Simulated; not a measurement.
# Molecular dynamics of CH5NSi2 (part 2 of 5)

CH5NSi2, SMILES N=C=[SiH][SiH3]; RKS PBE-D4/6-31G. It belongs to a series of runs on one base structure; here: dynamics from the start.

Geometry of the input (Å):
```
N  1.6895  1.0489  -1.7171
C  0.8275  1.0247  -0.8653
Si -0.0878  1.2458  0.7433
Si -0.6593  -1.0768  1.0172
H  1.8849  0.7066  -2.6523
H  -1.3427  1.8736  0.1041
H  -1.5600  -1.6766  -0.0498
H  0.6110  -1.9058  1.0692
H  -1.3630  -1.2405  2.3508
```

**Output, continued**
```
md step   103: t =   103.00 fs  T =   254.9 K  F+E_penalty+E_count = -18347.17839326 eV  E_kin = 0.296591 eV  (27 SCF iters, 3 dispersion substeps)
md step   104: t =   104.00 fs  T =   324.7 K  F+E_penalty+E_count = -18347.21058290 eV  E_kin = 0.377753 eV  (26 SCF iters, 3 dispersion substeps)
md step   105: t =   105.00 fs  T =   333.9 K  F+E_penalty+E_count = -18347.22301503 eV  E_kin = 0.388400 eV  (26 SCF iters, 3 dispersion substeps)
md step   106: t =   106.00 fs  T =   320.7 K  F+E_penalty+E_count = -18347.20336707 eV  E_kin = 0.373043 eV  (26 SCF iters, 3 dispersion substeps)
md step   107: t =   107.00 fs  T =   280.1 K  F+E_penalty+E_count = -18347.16651803 eV  E_kin = 0.325901 eV  (26 SCF iters, 3 dispersion substeps)
md step   108: t =   108.00 fs  T =   258.4 K  F+E_penalty+E_count = -18347.13222607 eV  E_kin = 0.300614 eV  (27 SCF iters, 3 dispersion substeps)
md step   109: t =   109.00 fs  T =   227.6 K  F+E_penalty+E_count = -18347.10681573 eV  E_kin = 0.264778 eV  (26 SCF iters, 3 dispersion substeps)
md step   110: t =   110.00 fs  T =   212.6 K  F+E_penalty+E_count = -18347.09814397 eV  E_kin = 0.247367 eV  (25 SCF iters, 3 dispersion substeps)
md step   111: t =   111.00 fs  T =   248.8 K  F+E_penalty+E_count = -18347.11199806 eV  E_kin = 0.289477 eV  (25 SCF iters, 3 dispersion substeps)
md step   112: t =   112.00 fs  T =   278.5 K  F+E_penalty+E_count = -18347.12895166 eV  E_kin = 0.324024 eV  (25 SCF iters, 3 dispersion substeps)
md step   113: t =   113.00 fs  T =   256.3 K  F+E_penalty+E_count = -18347.13334620 eV  E_kin = 0.298168 eV  (25 SCF iters, 3 dispersion substeps)
md step   114: t =   114.00 fs  T =   221.6 K  F+E_penalty+E_count = -18347.14585290 eV  E_kin = 0.257755 eV  (26 SCF iters, 3 dispersion substeps)
md step   115: t =   115.00 fs  T =   249.5 K  F+E_penalty+E_count = -18347.16956314 eV  E_kin = 0.290232 eV  (26 SCF iters, 3 dispersion substeps)
md step   116: t =   116.00 fs  T =   273.2 K  F+E_penalty+E_count = -18347.17625814 eV  E_kin = 0.317770 eV  (27 SCF iters, 3 dispersion substeps)
md step   117: t =   117.00 fs  T =   256.2 K  F+E_penalty+E_count = -18347.16075318 eV  E_kin = 0.297997 eV  (25 SCF iters, 3 dispersion substeps)
md step   118: t =   118.00 fs  T =   253.2 K  F+E_penalty+E_count = -18347.14711425 eV  E_kin = 0.294503 eV  (25 SCF iters, 3 dispersion substeps)
md step   119: t =   119.00 fs  T =   250.0 K  F+E_penalty+E_count = -18347.15487363 eV  E_kin = 0.290881 eV  (25 SCF iters, 3 dispersion substeps)
md step   120: t =   120.00 fs  T =   231.6 K  F+E_penalty+E_count = -18347.16884625 eV  E_kin = 0.269372 eV  (24 SCF iters, 3 dispersion substeps)
md step   121: t =   121.00 fs  T =   237.4 K  F+E_penalty+E_count = -18347.16626175 eV  E_kin = 0.276162 eV  (25 SCF iters, 3 dispersion substeps)
md step   122: t =   122.00 fs  T =   201.1 K  F+E_penalty+E_count = -18347.14214414 eV  E_kin = 0.233892 eV  (25 SCF iters, 3 dispersion substeps)
md step   123: t =   123.00 fs  T =   207.8 K  F+E_penalty+E_count = -18347.12862193 eV  E_kin = 0.241729 eV  (24 SCF iters, 3 dispersion substeps)
md step   124: t =   124.00 fs  T =   235.2 K  F+E_penalty+E_count = -18347.14664433 eV  E_kin = 0.273630 eV  (27 SCF iters, 3 dispersion substeps)
md step   125: t =   125.00 fs  T =   269.4 K  F+E_penalty+E_count = -18347.17145542 eV  E_kin = 0.313362 eV  (26 SCF iters, 3 dispersion substeps)
md step   126: t =   126.00 fs  T =   254.1 K  F+E_penalty+E_count = -18347.16681095 eV  E_kin = 0.295568 eV  (26 SCF iters, 3 dispersion substeps)
md step   127: t =   127.00 fs  T =   209.0 K  F+E_penalty+E_count = -18347.14295989 eV  E_kin = 0.243127 eV  (27 SCF iters, 3 dispersion substeps)
md step   128: t =   128.00 fs  T =   206.5 K  F+E_penalty+E_count = -18347.12298114 eV  E_kin = 0.240261 eV  (26 SCF iters, 3 dispersion substeps)
md step   129: t =   129.00 fs  T =   186.0 K  F+E_penalty+E_count = -18347.10776955 eV  E_kin = 0.216335 eV  (26 SCF iters, 3 dispersion substeps)
md step   130: t =   130.00 fs  T =   157.5 K  F+E_penalty+E_count = -18347.09126666 eV  E_kin = 0.183171 eV  (26 SCF iters, 3 dispersion substeps)
md step   131: t =   131.00 fs  T =   137.4 K  F+E_penalty+E_count = -18347.07583170 eV  E_kin = 0.159851 eV  (26 SCF iters, 3 dispersion substeps)
md step   132: t =   132.00 fs  T =   133.8 K  F+E_penalty+E_count = -18347.07322150 eV  E_kin = 0.155640 eV  (26 SCF iters, 3 dispersion substeps)
md step   133: t =   133.00 fs  T =   172.8 K  F+E_penalty+E_count = -18347.09582570 eV  E_kin = 0.201053 eV  (26 SCF iters, 3 dispersion substeps)
md step   134: t =   134.00 fs  T =   228.2 K  F+E_penalty+E_count = -18347.13180122 eV  E_kin = 0.265490 eV  (26 SCF iters, 3 dispersion substeps)
md step   135: t =   135.00 fs  T =   242.1 K  F+E_penalty+E_count = -18347.14272360 eV  E_kin = 0.281590 eV  (27 SCF iters, 3 dispersion substeps)
md step   136: t =   136.00 fs  T =   171.7 K  F+E_penalty+E_count = -18347.12466549 eV  E_kin = 0.199759 eV  (26 SCF iters, 3 dispersion substeps)
md step   137: t =   137.00 fs  T =   151.1 K  F+E_penalty+E_count = -18347.09906950 eV  E_kin = 0.175824 eV  (27 SCF iters, 3 dispersion substeps)
md step   138: t =   138.00 fs  T =   119.4 K  F+E_penalty+E_count = -18347.08167906 eV  E_kin = 0.138870 eV  (26 SCF iters, 3 dispersion substeps)
md step   139: t =   139.00 fs  T =   117.2 K  F+E_penalty+E_count = -18347.07848837 eV  E_kin = 0.136393 eV  (27 SCF iters, 3 dispersion substeps)
md step   140: t =   140.00 fs  T =   132.5 K  F+E_penalty+E_count = -18347.08939559 eV  E_kin = 0.154134 eV  (26 SCF iters, 3 dispersion substeps)
md step   141: t =   141.00 fs  T =   146.0 K  F+E_penalty+E_count = -18347.11746453 eV  E_kin = 0.169872 eV  (27 SCF iters, 3 dispersion substeps)
md step   142: t =   142.00 fs  T =   172.9 K  F+E_penalty+E_count = -18347.14632530 eV  E_kin = 0.201145 eV  (26 SCF iters, 3 dispersion substeps)
md step   143: t =   143.00 fs  T =   145.5 K  F+E_penalty+E_count = -18347.15760143 eV  E_kin = 0.169318 eV  (26 SCF iters, 3 dispersion substeps)
md step   144: t =   144.00 fs  T =   125.7 K  F+E_penalty+E_count = -18347.15610454 eV  E_kin = 0.146215 eV  (24 SCF iters, 3 dispersion substeps)
md step   145: t =   145.00 fs  T =   121.6 K  F+E_penalty+E_count = -18347.14647385 eV  E_kin = 0.141472 eV  (27 SCF iters, 3 dispersion substeps)
md step   146: t =   146.00 fs  T =   121.6 K  F+E_penalty+E_count = -18347.13183883 eV  E_kin = 0.141428 eV  (26 SCF iters, 3 dispersion substeps)
md step   147: t =   147.00 fs  T =   119.0 K  F+E_penalty+E_count = -18347.12101306 eV  E_kin = 0.138400 eV  (26 SCF iters, 3 dispersion substeps)
md step   148: t =   148.00 fs  T =   160.4 K  F+E_penalty+E_count = -18347.12534575 eV  E_kin = 0.186655 eV  (26 SCF iters, 3 dispersion substeps)
md step   149: t =   149.00 fs  T =   207.6 K  F+E_penalty+E_count = -18347.14557003 eV  E_kin = 0.241473 eV  (26 SCF iters, 3 dispersion substeps)
these checks for a lower state are left out or cut short: starts, cluster_reference, orbital_swaps, neighbouring_geometries, increment
742 factors; integrals over basis functions are off by at most 1.8e-4 eV
mean field -18346.96936444 eV, -674.2386881208 hartree, gradient 6.5e-5 eV, S^2 0.000000; 0 other end points of the search recorded, 0 dependent functions left out
the calculation of the forces begins
reference -18346.96940243 eV, -674.2386895166 hartree; 23, 23 occupied and 31, 31 virtual orbitals, 742 factors
742 factors; integrals over basis functions are off by at most 1.8e-4 eV
mean field -18346.96936444 eV, -674.2386881208 hartree, gradient 6.5e-5 eV, S^2 0.000000; 1 other end points of the search recorded, 0 dependent functions left out
the calculation of the forces begins
reference -18346.96940243 eV, -674.2386895166 hartree; 23, 23 occupied and 31, 31 virtual orbitals, 742 factors
md step   150: t =   150.00 fs  T =   223.4 K  F+E_penalty+E_count = -18347.16797126 eV  E_kin = 0.259880 eV  (26 SCF iters, 3 dispersion substeps)
```

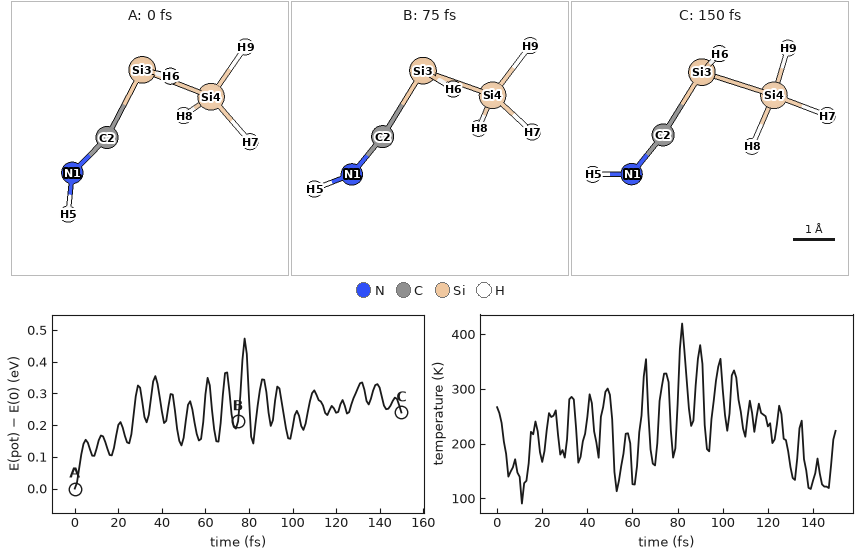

Figure 1. Frames of the molecular dynamics (ball-and-stick, seen at a tilt) above the curves, on which the letters mark them. The trajectory kept here has 151 frames over 150 fs. The temperature starts at 267 K, ranges from 91 to 420 K and averages 238 K over the second half. The potential energy ends 0.240 eV above its first value. After an unweighted best fit of the last frame on the first, the root-mean-square displacement is 0.59 Å, and H5 has moved furthest (1.11 Å).

```
Total energy: -18347.16800925 eV, -674.2459881826 hartree
Atom 0 at     1.851739     0.809127    -1.945404 Å, force    -0.342295     0.011165     0.537563 eV/Å
Atom 1 at     1.061563     0.981068    -1.014439 Å, force     0.095736     0.054229    -0.566759 eV/Å
Atom 2 at     0.155637     1.216433     0.527796 Å, force     0.027679    -0.797940     0.702770 eV/Å
Atom 3 at    -0.548724    -1.101284     1.073567 Å, force     0.430389    -0.136973    -1.008885 eV/Å
Atom 4 at     2.868357     0.943001    -1.939318 Å, force     0.151546     0.047674    -0.161101 eV/Å
Atom 5 at    -0.915115     2.286947     0.376577 Å, force    -0.014699    -0.159052    -0.215623 eV/Å
Atom 6 at    -1.961090    -1.438275     0.570842 Å, force     0.213362     0.101900     0.147055 eV/Å
Atom 7 at     0.427070    -2.096359     0.272464 Å, force    -0.620712     0.780498     0.679528 eV/Å
Atom 8 at    -0.488471    -1.413981     2.560608 Å, force     0.058994     0.098499    -0.114548 eV/Å
Dipole moment:     0.320065     0.092134    -0.063762 e Å
```

**Trajectory as extended XYZ (Å, eV, eV/Å), 82 of the 151 frames kept, from step=0 to step=150**
```
9
Properties=species:S:1:pos:R:3:forces:R:3 step=0 time_fs=0.0 energy=-18347.40803 temperature=266.7
N     1.6895    1.0489   -1.7171    0.0030   0.0086   0.0083
C     0.8275    1.0247   -0.8653   -0.0070  -0.0005  -0.0009
Si   -0.0878    1.2458    0.7433   -0.0065   0.0006  -0.0026
Si   -0.6593   -1.0768    1.0172   -0.0057  -0.0067   0.0090
H     1.8849    0.7066   -2.6523    0.0042  -0.0066  -0.0103
H    -1.3427    1.8736    0.1041    0.0076  -0.0036   0.0036
H    -1.5600   -1.6766   -0.0498    0.0053   0.0032   0.0063
H     0.6110   -1.9058    1.0692   -0.0068   0.0045  -0.0028
H    -1.3630   -1.2405    2.3508    0.0059   0.0005  -0.0105
9
Properties=species:S:1:pos:R:3:forces:R:3 step=2 time_fs=2.0 energy=-18347.34573 temperature=237.9
N     1.6932    1.0487   -1.7303   -0.9664  -0.1023   0.9800
C     0.8245    1.0129   -0.8580    1.2024   0.0579  -1.5996
Si   -0.0912    1.2523    0.7407   -0.4454   0.1175   0.0003
Si   -0.6561   -1.0786    1.0250   -0.6651   0.1067  -0.5237
H     1.9548    0.7250   -2.6674   -0.2736   0.0928   0.4846
H    -1.3898    1.8995    0.1208    0.4429  -0.2124   0.1111
H    -1.5849   -1.7153   -0.0600    0.4007   0.2591   0.4224
H     0.6185   -1.8534    1.0698    0.3124  -0.2750   0.0338
H    -1.3680   -1.2220    2.3491   -0.0078  -0.0443   0.0910
9
Properties=species:S:1:pos:R:3:forces:R:3 step=4 time_fs=4.0 energy=-18347.26697 temperature=181.5
N     1.6923    1.0469   -1.7417   -1.4281  -0.0652   1.7774
C     0.8292    1.0030   -0.8537    1.6371   0.1496  -2.3490
Si   -0.0925    1.2606    0.7371   -0.6599   0.1114   0.0802
Si   -0.6536   -1.0810    1.0319   -0.9652   0.2191  -0.6370
H     2.0135    0.7425   -2.6610   -0.3126   0.0121   0.3494
H    -1.4238    1.9184    0.1475    0.6755  -0.3191   0.1001
H    -1.5954   -1.7499   -0.0532    0.5733   0.3779   0.5830
H     0.6372   -1.8107    1.0734    0.4211  -0.4064   0.0650
H    -1.3734   -1.1981    2.3599    0.0588  -0.0794   0.0309
9
Properties=species:S:1:pos:R:3:forces:R:3 step=6 time_fs=6.0 energy=-18347.26331 temperature=149.0
N     1.6872    1.0455   -1.7492   -1.1832  -0.1053   1.6396
C     0.8383    0.9941   -0.8556    1.3230   0.2405  -2.1941
Si   -0.0930    1.2666    0.7326   -0.5513  -0.0397   0.1923
Si   -0.6522   -1.0839    1.0377   -0.7518   0.3276  -0.5770
H     2.0607    0.7539   -2.6506   -0.3284   0.0100   0.3316
H    -1.4305    1.9151    0.1764    0.6035  -0.2664  -0.0273
H    -1.5945   -1.7675   -0.0239    0.5324   0.3384   0.4825
H     0.6668   -1.7796    1.0684    0.2667  -0.3858   0.0904
H    -1.3721   -1.1769    2.3664    0.0892  -0.1192   0.0620
9
Properties=species:S:1:pos:R:3:forces:R:3 step=7 time_fs=7.0 energy=-18347.28474 temperature=156.7
N     1.6845    1.0453   -1.7504   -0.8905  -0.1092   1.3945
C     0.8430    0.9886   -0.8600    0.9207   0.3015  -1.7643
Si   -0.0939    1.2687    0.7307   -0.3128  -0.1871   0.2468
Si   -0.6518   -1.0847    1.0402   -0.5653   0.3981  -0.4654
H     2.0827    0.7589   -2.6384   -0.2683  -0.0131   0.1997
H    -1.4178    1.9101    0.1913    0.4006  -0.1695  -0.1430
H    -1.5904   -1.7718   -0.0032    0.4477   0.2699   0.3599
H     0.6805   -1.7681    1.0673    0.1637  -0.3565   0.0985
H    -1.3702   -1.1675    2.3703    0.1041  -0.1341   0.0732
9
Properties=species:S:1:pos:R:3:forces:R:3 step=9 time_fs=9.0 energy=-18347.30469 temperature=147.3
N     1.6790    1.0453   -1.7496    0.3373  -0.1484   0.0571
C     0.8544    0.9771   -0.8753   -0.4964   0.3841  -0.1605
Si   -0.0945    1.2712    0.7263    0.3204  -0.5176   0.3457
Si   -0.6522   -1.0835    1.0444    0.0269   0.5011  -0.0635
H     2.1200    0.7660   -2.6152   -0.1884   0.0139   0.0944
H    -1.3858    1.8935    0.2142   -0.1339   0.0802  -0.4059
H    -1.5711   -1.7655    0.0337    0.1472   0.0417   0.0233
H     0.7075   -1.7622    1.0643   -0.1621  -0.2110   0.1028
H    -1.3606   -1.1597    2.3861    0.1490  -0.1441   0.0067
9
Properties=species:S:1:pos:R:3:forces:R:3 step=11 time_fs=11.0 energy=-18347.25560 temperature=90.6
N     1.6751    1.0442   -1.7519    1.6100  -0.2288  -1.4286
C     0.8650    0.9671   -0.8898   -1.7580   0.3893   1.2796
Si   -0.0954    1.2720    0.7234    0.8259  -0.7443   0.4049
Si   -0.6539   -1.0802    1.0467    0.5830   0.5351   0.2410
H     2.1578    0.7701   -2.6017   -0.2807   0.1289   0.2828
H    -1.3617    1.8761    0.2151   -0.5673   0.2778  -0.6007
H    -1.5461   -1.7703    0.0626   -0.1704  -0.1593  -0.3014
H     0.7231   -1.7669    1.0529   -0.3915  -0.0714   0.1191
H    -1.3461   -1.1714    2.3963    0.1490  -0.1271   0.0031
9
Properties=species:S:1:pos:R:3:forces:R:3 step=13 time_fs=13.0 energy=-18347.24343 temperature=132.3
N     1.6746    1.0419   -1.7579    1.9831  -0.1829  -1.8017
C     0.8702    0.9588   -0.9019   -2.2767   0.3789   1.9307
Si   -0.0966    1.2725    0.7219    0.7947  -0.6881   0.3039
Si   -0.6524   -1.0774    1.0506    0.6050   0.5084   0.2150
H     2.1968    0.7864   -2.5829   -0.1680   0.1000   0.0938
H    -1.3688    1.8596    0.1914   -0.5024   0.2303  -0.5719
H    -1.5302   -1.7884    0.0813   -0.3065  -0.1856  -0.4135
H     0.7070   -1.7826    1.0320   -0.2475  -0.0670   0.1606
H    -1.3315   -1.1941    2.3991    0.1183  -0.0940   0.0831
9
Properties=species:S:1:pos:R:3:forces:R:3 step=15 time_fs=15.0 energy=-18347.28262 temperature=221.7
N     1.6798    1.0381   -1.7697    0.6256  -0.0051  -0.1749
C     0.8681    0.9523   -0.9091   -1.4609   0.4257   1.1595
Si   -0.0991    1.2740    0.7190    0.3841  -0.4722   0.0870
Si   -0.6507   -1.0749    1.0557    0.5107   0.2267  -0.1968
H     2.2208    0.8230   -2.5681    0.3995  -0.1430  -0.7347
H    -1.3914    1.8535    0.1420   -0.1030   0.0296  -0.3603
H    -1.5309   -1.8198    0.0908   -0.2031  -0.0076  -0.2745
H     0.6879   -1.8141    1.0181   -0.1566   0.0009   0.1765
H    -1.3089   -1.2261    2.3940    0.0037  -0.0551   0.3183
9
Properties=species:S:1:pos:R:3:forces:R:3 step=17 time_fs=17.0 energy=-18347.30338 temperature=240.6
N     1.6898    1.0348   -1.7834   -0.8392  -0.1246   1.2627
C     0.8575    0.9491   -0.9111    0.2812   0.4653  -0.5679
Si   -0.1022    1.2757    0.7171   -0.0715  -0.2503  -0.1348
Si   -0.6498   -1.0713    1.0612    0.3387  -0.3282  -0.4970
H     2.2457    0.8576   -2.5887    0.2125  -0.1169  -0.4641
H    -1.4131    1.8333    0.0731    0.2640  -0.1227  -0.1016
H    -1.5474   -1.8573    0.0902    0.0779   0.3068   0.0454
H     0.6833   -1.8457    1.0124   -0.2628   0.1564   0.1678
H    -1.2867   -1.2629    2.4071   -0.0008   0.0141   0.2894
9
Properties=species:S:1:pos:R:3:forces:R:3 step=19 time_fs=19.0 energy=-18347.24120 temperature=184.5
N     1.6991    1.0306   -1.7953   -1.3769  -0.3100   1.5331
C     0.8490    0.9457   -0.9138    1.5536   0.4740  -1.7661
Si   -0.1062    1.2788    0.7175   -0.3023  -0.1237  -0.3289
Si   -0.6502   -1.0651    1.0662    0.1121  -0.8706  -0.6504
H     2.2685    0.8813   -2.6273   -0.4536   0.0166   0.4851
H    -1.4205    1.8052    0.0069    0.4314  -0.1729   0.0840
H    -1.5697   -1.8883    0.0832    0.3544   0.6027   0.3559
H     0.6751   -1.8728    1.0184   -0.3313   0.2843   0.1286
H    -1.2630   -1.2975    2.4265    0.0125   0.0995   0.1587
9
Properties=species:S:1:pos:R:3:forces:R:3 step=20 time_fs=20.0 energy=-18347.20705 temperature=166.6
N     1.7026    1.0280   -1.7989   -1.3559  -0.3485   1.3631
C     0.8474    0.9438   -0.9176    1.7999   0.4619  -1.9122
Si   -0.1083    1.2799    0.7182   -0.3493  -0.0740  -0.4471
Si   -0.6506   -1.0617    1.0685    0.0315  -1.0559  -0.6419
H     2.2758    0.8928   -2.6433   -0.6960   0.0528   0.8463
H    -1.4157    1.7931   -0.0297    0.4633  -0.1842   0.1655
H    -1.5754   -1.8976    0.0823    0.4210   0.6825   0.4362
H     0.6710   -1.8811    1.0221   -0.3412   0.3255   0.1116
H    -1.2538   -1.3111    2.4363    0.0268   0.1399   0.0785
```

The PBE-D4/6-31G dynamics run behind this (9 atoms in its input) needed 4.9 min of wall time on one thread of Arm Neoverse V2, with a peak memory of 0.1 GiB. The command was `dft run input.yaml --threads 1 --pin off --max-ram 2048MiB --backend cpu --events-out ev --progress --plain --runs-dir out`. The host was shared with other jobs. The program was a development build.
